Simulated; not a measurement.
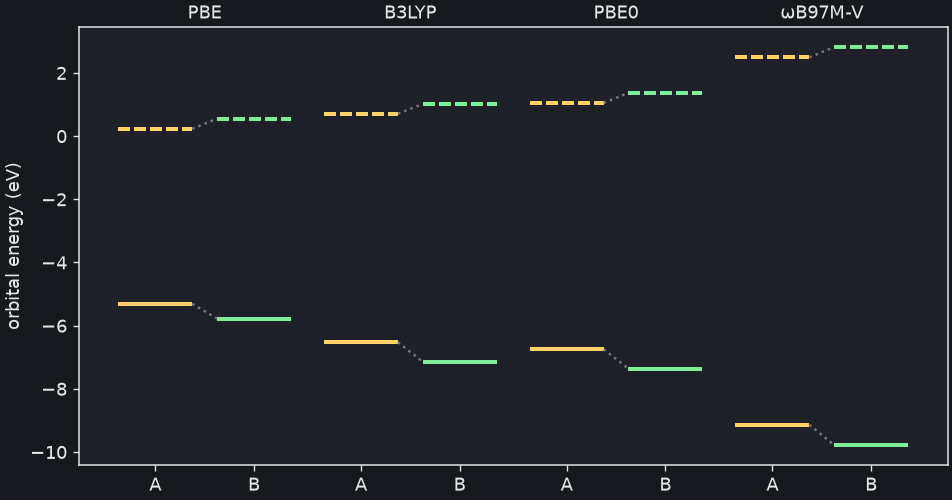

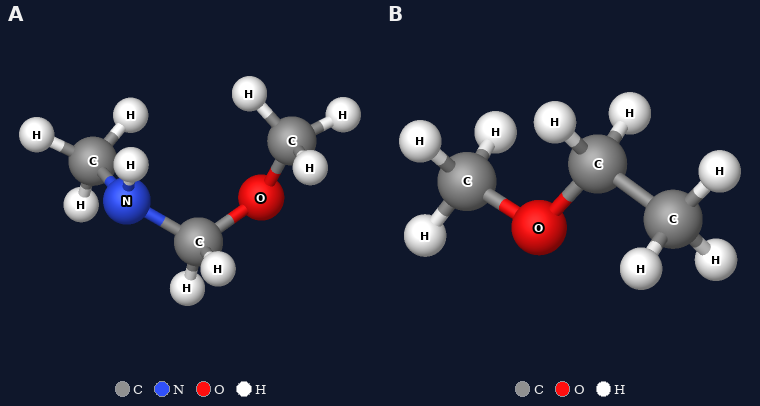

One change: A, C₃H₉NO (SMILES CNCOC), becomes B, C₃H₈O (SMILES CCOC). CH₄N (bound through N) on C is replaced by CH₃. HOMO (solid) and LUMO (dashed) computed in def2-TZVPP at PBE0-D4/def2-TZVP geometries, both minima by their frequencies, gas phase. Empty levels above zero depend strongly on the basis.

### What does the change do to HOMO and LUMO?

PBE: the HOMO falls by 0.47 eV, the LUMO rises by 0.32 eV, and the separation goes from 5.54 to 6.33 eV. B3LYP: the HOMO falls by 0.61 eV, the LUMO rises by 0.30 eV, and the separation goes from 7.24 to 8.16 eV. PBE0: the HOMO falls by 0.61 eV, the LUMO rises by 0.31 eV, and the separation goes from 7.80 to 8.73 eV. ωB97M-V: the HOMO falls by 0.65 eV, the LUMO rises by 0.32 eV, and the separation goes from 11.63 to 12.60 eV.

### Do the functionals agree on the effect?

They agree on the direction for both levels; the HOMO shift lies between −0.65 and −0.47 eV and the LUMO shift between 0.30 and 0.32 eV, while the separations themselves differ by up to 6.3 eV between functionals.

Caveats: one conformer of each flexible molecule.
